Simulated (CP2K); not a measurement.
**PM6 run of GaBH3ClO (SMILES O[B](Cl)[GaH2])**

Aim: the energy change on altering one bond length of GaBH3ClO at PM6, from 2 runs. 

The results are computed with CP2K 2026.2.

2 further runs of the same task are left out: 2 that didn't finish.

### 1 The system as given

GaBH3ClO: 7 atoms, total charge 0, spin state singlet. As SMILES, `O[B](Cl)[GaH2]`. The shape is that of a PBE0-D4/def2-TZVP optimisation. This is one conformer, not always the lowest.

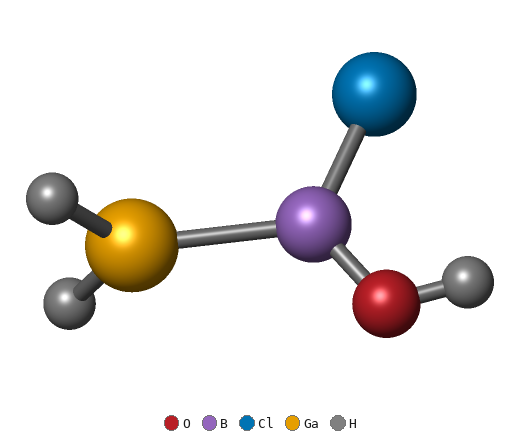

The structure, seen from a chosen angle (oxygen red, boron purple, chlorine blue, gallium amber, hydrogen grey).

### 2 A single-point energy at PM6

Contents of gas.inp:

```
&GLOBAL
 PROJECT gas
 RUN_TYPE ENERGY
 PRINT_LEVEL MEDIUM
&END GLOBAL

&FORCE_EVAL
 METHOD QUICKSTEP
 &DFT
  # Quickstep
  &QS
   METHOD PM6
   EPS_DEFAULT 1.0E-10
   &SE
    &COULOMB
     CUTOFF [angstrom] 50
     RC_RANGE [angstrom] 0
    &END COULOMB
    &EXCHANGE
     CUTOFF [angstrom] 50
     RC_RANGE [angstrom] 0
    &END EXCHANGE
   &END SE
  &END QS
  &POISSON
   PERIODIC NONE
   POISSON_SOLVER ANALYTIC
  &END POISSON
  &SCF
   SCF_GUESS ATOMIC
   EPS_SCF 1.0E-06
   MAX_SCF 50
   &OT
    MINIMIZER CG
    PRECONDITIONER FULL_ALL
   &END OT
   &OUTER_SCF
    EPS_SCF 1.0E-06
    MAX_SCF 5
   &END OUTER_SCF
  &END SCF
  # extra output
  &PRINT
   &MOMENTS
    PERIODIC F
    REFERENCE COM
    MAX_MOMENT 1
   &END MOMENTS
   &MO_CUBES
    NLUMO 1
    NHOMO -1
    WRITE_CUBE F
   &END MO_CUBES
   &HIRSHFELD OFF
   &END HIRSHFELD
  &END PRINT
 &END DFT
 # structure
 &SUBSYS
  # vacuum box
  &CELL
   ABC 18.2 20.4 18.1
   PERIODIC NONE
  &END CELL
  &COORD
   O     -0.845500    -1.229100     0.927100
   B     -0.031900    -0.664900     0.017900
   Cl     0.899000    -1.736200    -1.070500
   Ga     0.202400     1.406200    -0.190800
   H     -0.850900    -2.194300     0.905900
   H     -0.691300     2.232500    -1.186100
   H      1.318000     2.185900     0.596500
  &END COORD
  &TOPOLOGY
   &CENTER_COORDINATES
   &END CENTER_COORDINATES
  &END TOPOLOGY
 &END SUBSYS
&END FORCE_EVAL
```

Command:

```
$ OMP_NUM_THREADS=1 cp2k.psmp gas.inp > gas.out
```

The log of the run:

```text
CP2K| version string:                                       CP2K version 2026.2
[...]
 GLOBAL| Method name                                                        CP2K
[...]
 GLOBAL| Run type                                                         ENERGY
[...]
                             - Atoms:                                          7
[...]
                             - Spherical basis functions:                     24
[...]
 Number of electrons:                                                         22
[...]
     1 OT CG       0.15E+00    0.0     0.30290938       -22.8090857342 -2.28E+01
[...]
    48 OT CG       0.64E-01    0.0     0.00000064       -25.9283924053 -8.98E-12
  *** SCF run converged in    48 steps ***
  Core-core repulsion energy [eV]:                            983.69238000502969
  Core Hamiltonian energy [eV]:                             -1132.00615134810187
  Two-electron integral energy [eV]:                        -1114.46733436410113
  Electronic energy [eV]:                                   -1689.23981853015221
  Total energy [eV]:                                         -705.54743852512263
  Atomic reference energy [eV]:                               699.83920757389808
  Heat of formation [kcal/mol]:                              -131.63494331565195
[...]
 SE_DIPOLE| Moment [Debye]          0.64129337       0.23038377      -0.72188297
 SE_DIPOLE| Derivative [a.u.]       0.00000000       0.00000000       0.00000000
 *** WARNING in qs_scf_post_se.F:140 :: Printing of MO cube files not ***
 *** implemented for Semi-Empirical method.                           ***
 ENERGY| Total FORCE_EVAL ( QS ) energy [hartree]            -25.928392405339885
[...]
```

It took 0.6 s on 1 thread of Arm Neoverse V2, shared host.

### 3 The distorted shape

Contents of gas.inp:

```
&GLOBAL
   PROJECT gas
   RUN_TYPE ENERGY
   PRINT_LEVEL MEDIUM
&END GLOBAL

&FORCE_EVAL
   METHOD QS
   &DFT
      ! Quickstep
      &QS
         METHOD PM6
         EPS_DEFAULT 1.0E-10
         &SE
            &COULOMB
               CUTOFF [angstrom] 50
               RC_RANGE [angstrom] 0
            &END COULOMB
            &EXCHANGE
               CUTOFF [angstrom] 50
               RC_RANGE [angstrom] 0
            &END EXCHANGE
         &END SE
      &END QS
      ! no periodic images
      &POISSON
         PERIODIC NONE
         POISSON_SOLVER ANALYTIC
      &END POISSON
      &SCF
         SCF_GUESS ATOMIC
         EPS_SCF 1.0E-06
         MAX_SCF 50
         &OT
            MINIMIZER CG
            PRECONDITIONER FULL_ALL
         &END OT
         &OUTER_SCF
            EPS_SCF 1.0E-06
            MAX_SCF 5
         &END OUTER_SCF
      &END SCF
      ! extra output
      &PRINT
         &MOMENTS
            PERIODIC F
            REFERENCE COM
            MAX_MOMENT 1
         &END MOMENTS
         &MO_CUBES
            NLUMO 1
            NHOMO -1
            WRITE_CUBE F
         &END MO_CUBES
         &HIRSHFELD OFF
         &END HIRSHFELD
      &END PRINT
   &END DFT
   &SUBSYS
      &CELL
         ABC 18.2 20.4 18.3
         PERIODIC NONE
      &END CELL
      &COORD
         O     -1.124769    -0.907711     1.253619
         B     -0.311169    -0.343511     0.344419
         Cl     0.899000    -1.736200    -1.070500
         Ga    -0.076869     1.727589     0.135719
         H     -1.130169    -1.872911     1.232419
         H     -0.970569     2.553889    -0.859581
         H      1.038731     2.507289     0.923019
      &END COORD
      &TOPOLOGY
         &CENTER_COORDINATES
         &END CENTER_COORDINATES
      &END TOPOLOGY
   &END SUBSYS
&END FORCE_EVAL
```

Command:

```
$ OMP_NUM_THREADS=1 cp2k.psmp -i gas.inp -o gas.out
```

The log of the run:

```text
CP2K| version string:                                       CP2K version 2026.2
[...]
 GLOBAL| Method name                                                        CP2K
[...]
 GLOBAL| Run type                                                         ENERGY
[...]
                             - Atoms:                                          7
[...]
                             - Spherical basis functions:                     24
[...]
 Number of electrons:                                                         22
[...]
     1 OT CG       0.15E+00    0.0     0.29039092       -22.8938190462 -2.29E+01
[...]
    42 OT CG       0.76E-01    0.0     0.00000070       -25.8729159675 -1.76E-11
  *** SCF run converged in    42 steps ***
  Core-core repulsion energy [eV]:                            917.71416857308009
  Core Hamiltonian energy [eV]:                             -1137.83894041688245
  Two-electron integral energy [eV]:                         -967.82615207267838
  Electronic energy [eV]:                                   -1621.75201645322159
  Total energy [eV]:                                         -704.03784788014150
  Atomic reference energy [eV]:                               699.83920757389808
  Heat of formation [kcal/mol]:                               -96.82295328233108
[...]
 SE_DIPOLE| Moment [Debye]          2.68905795      -2.43271154      -3.12450450
 SE_DIPOLE| Derivative [a.u.]       0.00000000       0.00000000       0.00000000
 *** WARNING in qs_scf_post_se.F:140 :: Printing of MO cube files not ***
 *** implemented for Semi-Empirical method.                           ***
 ENERGY| Total FORCE_EVAL ( QS ) energy [hartree]            -25.872915967502735
[...]
```

Run time: 0.56 s. Hardware: 1 thread of Arm Neoverse V2, shared host.

### 4 Results

At PM6:

| quantity | value |
| --- | --- |
| first shape: total energy | -25.92839 Eh |
| first shape: dipole moment | 0.99 D |
| first shape: heat of formation | -131.6 kcal/mol |
| distorted shape: total energy | -25.87292 Eh |
| distorted shape: dipole moment | 4.79 D |
| distorted shape: heat of formation | -96.8 kcal/mol |
| energy change with the B2–Cl3 bond stretched from 1.789 to 2.325 Å | 1.510 eV |

What this shows: With the B2–Cl3 bond stretched from 1.789 to 2.325 Å the energy rises by 1.51 eV (35 kcal/mol). The first shape isn't relaxed at this level, so the change isn't measured from a minimum.
